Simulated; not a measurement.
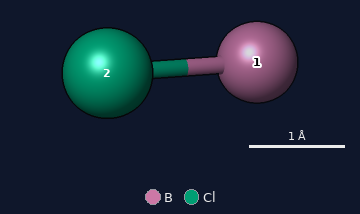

Figure 1. The structure as given in the input (ball-and-stick view, seen at a tilt; atoms are numbered from 1 in the order of the input).

# Geometry relaxation, with input and output: BCl

System: BCl.
Method: wB97X-V/def2-SVP, RKS.

Figures and captions count atoms from 1; the log counts them from 0 in places.

### Input file
```yaml
crystal:
  periodic: [false, false, false]
  atoms:
    - symbol: B
      position_ang: [-0.098400, -0.544600, 0.704400]
    - symbol: Cl
      position_ang: [1.343200, -1.526200, 0.784600]
basis:
  gaussian:
    orbitals: def2-SVP
hamiltonian:
  xc: {name: wB97X-V}
relax: {}
```

Launched with:
```bash
dft run job.yaml --threads 1 --pin off --max-ram 3480MiB --events-out events.jsonl --progress --plain --runs-dir runs
```

### What the program printed
```
The last accepted step is kept in runs//last_step.txt (removed where the run ends without a failure and the disk answers)
Functional definition: wB97X-V
  name "wB97X-V"
  parameter omega = 0.3/bohr
  parameter cx = 0.167
  parameter cx1 = 0.603
  parameter cx2 = 1.194
  parameter css0 = 0.556
  parameter css1 = -0.257
  parameter cos0 = 1.219
  parameter cos1 = -1.850
  parameter b = 6.0
  parameter c = 0.01
  exchange = spin_sum(e_x_unif_sr(omega)*poly(b97_u_x, 1 - cx, cx1, cx2)) + cx*exact_x_sr(omega) + exact_x_lr(omega)
  correlation = spin_sum(e_c_pw_same_spin*poly(b97_u_same, css0, css1))
      + integral(e_c_pw_opposite_spin*poly(b97_u_opposite, cos0, cos1)) + vv10(b, c)
336 factors; integrals over basis functions are off by at most 1.2e-4 eV
97 factors; integrals over basis functions are off by at most 2.6e-6 eV
mean field evaluation 1: about -13190.1984 eV, gradient 8.4e0 eV
mean field evaluation 2: about -13190.3564 eV, gradient 6.2e0 eV
mean field evaluation 4: about -13190.4631 eV, gradient 1.4e-1 eV
mean field evaluation 8: about -13190.4640 eV, gradient 2.0e-3 eV
mean field -13190.46398974 eV, -484.7406108054 hartree, gradient 2.6e-5 eV, S^2 0.000000; 0 other end points of the search recorded, 0 dependent functions left out
the calculation of the forces begins
reference -13190.46398867 eV, -484.7406107658 hartree; 11, 11 occupied and 21, 21 virtual orbitals, 336 factors
relax step   1: F+E_penalty+E_count = -13190.46398974 eV  Δ(F+E_penalty+E_count) = +0.000e0 eV  max|allowed force component| = 5.557e-1 eV/Å  Δτ_max = 0.0000 Å  (23 SCF iters, accepted)
these checks for a lower state are left out or cut short: starts, cluster_reference, orbital_swaps, neighbouring_geometries, increment
336 factors; integrals over basis functions are off by at most 1.2e-4 eV
97 factors; integrals over basis functions are off by at most 2.6e-6 eV
mean field evaluation 16: about -13190.4709 eV, gradient 3.2e-2 eV
mean field -13190.47088242 eV, -484.7408641066 hartree, gradient 8.1e-6 eV, S^2 0.000000; 0 other end points of the search recorded, 0 dependent functions left out
the calculation of the forces begins
reference -13190.47088134 eV, -484.7408640670 hartree; 11, 11 occupied and 21, 21 virtual orbitals, 336 factors
relax step   2: F+E_penalty+E_count = -13190.47088242 eV  Δ(F+E_penalty+E_count) = -6.893e-3 eV  max|allowed force component| = 3.360e-1 eV/Å  Δτ_max = 0.0064 Å  (30 SCF iters, accepted)
these checks for a lower state are left out or cut short: starts, cluster_reference, orbital_swaps, neighbouring_geometries, increment
336 factors; integrals over basis functions are off by at most 1.2e-4 eV
97 factors; integrals over basis functions are off by at most 2.5e-6 eV
mean field -13190.47457971 eV, -484.7409999794 hartree, gradient 7.9e-6 eV, S^2 0.000000; 0 other end points of the search recorded, 0 dependent functions left out
the calculation of the forces begins
reference -13190.47457863 eV, -484.7409999397 hartree; 11, 11 occupied and 21, 21 virtual orbitals, 336 factors
relax step   3: F+E_penalty+E_count = -13190.47457971 eV  Δ(F+E_penalty+E_count) = -3.697e-3 eV  max|allowed force component| = 2.100e-2 eV/Å  Δτ_max = 0.0095 Å  (29 SCF iters, accepted)
these checks for a lower state are left out or cut short: starts, cluster_reference, orbital_swaps, neighbouring_geometries, increment
336 factors; integrals over basis functions are off by at most 1.2e-4 eV
97 factors; integrals over basis functions are off by at most 2.5e-6 eV
mean field evaluation 32: about -13190.4746 eV, gradient 1.7e-5 eV
mean field -13190.47459327 eV, -484.7410004777 hartree, gradient 2.8e-5 eV, S^2 0.000000; 0 other end points of the search recorded, 0 dependent functions left out
the calculation of the forces begins
reference -13190.47459219 eV, -484.7410004380 hartree; 11, 11 occupied and 21, 21 virtual orbitals, 336 factors
relax step   4: F+E_penalty+E_count = -13190.47459327 eV  Δ(F+E_penalty+E_count) = -1.356e-5 eV  max|allowed force component| = 2.944e-4 eV/Å  Δτ_max = 0.0005 Å  (19 SCF iters, accepted)
```

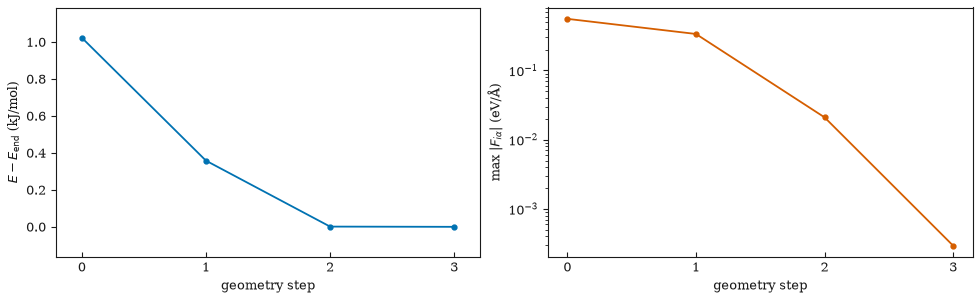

Figure 2. Progress of the relaxation, step by step (the first geometry is step 0 here and step 1 in the log).

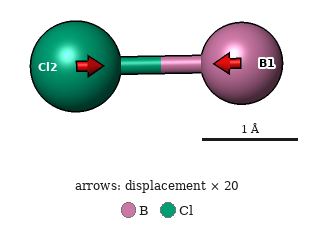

Figure 3. The starting structure with the displacements as red arrows, magnified 20 times (ball-and-stick view, seen at a tilt). The two geometries are laid on each other by the best rigid fit. The largest moves after the best rigid fit, 0.015 Å, are those of B1 and Cl2. Largest moves by element: B 0.015 Å, Cl 0.015 Å. Among the contacts that change: B1–Cl2 1.746 → 1.715 Å. The energy falls by 1.02 kJ/mol in 3 geometry steps. The largest force component goes from 0.56 to 0.00029 eV/Å. (Atoms are counted from 1 in the order of the input.)

```
336 factors; integrals over basis functions are off by at most 1.2e-4 eV
97 factors; integrals over basis functions are off by at most 2.5e-6 eV
mean field -13190.47459327 eV, -484.7410004777 hartree, gradient 2.8e-5 eV, S^2 0.000000; 1 other end points of the search recorded, 0 dependent functions left out
the calculation of the forces begins
reference -13190.47459219 eV, -484.7410004380 hartree; 11, 11 occupied and 21, 21 virtual orbitals, 336 factors
Total energy: -13190.47459219 eV, -484.7410004380 hartree
Atom 0 at    -0.085738    -0.553222     0.705104 Å, force     0.000294    -0.000200     0.000016 eV/Å
Atom 1 at     1.330538    -1.517578     0.783896 Å, force    -0.000294     0.000200    -0.000016 eV/Å
Dipole moment:     0.300125    -0.204358     0.016697 e Å
```

### Trajectory as extended XYZ (Å, eV, eV/Å), 4 frames, from step=1 to step=4
```
2
Properties=species:S:1:pos:R:3:forces:R:3 step=1 energy=-13190.46399
B    -0.0984   -0.5446    0.7044    0.5557  -0.3784   0.0309
Cl    1.3432   -1.5262    0.7846   -0.5557   0.3784  -0.0309
2
Properties=species:S:1:pos:R:3:forces:R:3 step=2 energy=-13190.47088
B    -0.0931   -0.5482    0.7047    0.3360  -0.2288   0.0187
Cl    1.3379   -1.5226    0.7843   -0.3360   0.2288  -0.0187
2
Properties=species:S:1:pos:R:3:forces:R:3 step=3 energy=-13190.47458
B    -0.0853   -0.5535    0.7051   -0.0210   0.0143  -0.0012
Cl    1.3301   -1.5173    0.7839    0.0210  -0.0143   0.0012
2
Properties=species:S:1:pos:R:3:forces:R:3 step=4 energy=-13190.47459
B    -0.0857   -0.5532    0.7051    0.0003  -0.0002   0.0000
Cl    1.3305   -1.5176    0.7839   -0.0003   0.0002   0.0000
```

### Key numbers

- outcome: converged
- total energy: −484.741000 hartree
- basis functions: 32
- largest force: 0.000 eV/Å
- SCF solution under orbital rotations: stable
- dipole moment: 1.75 D
- hardware: 1 thread of Intel Xeon @ 2.50GHz (Skylake/Cascade Lake), 12 GiB of memory available, shared host
- wall time: 6.6 s
- peak memory: 0.12 GiB
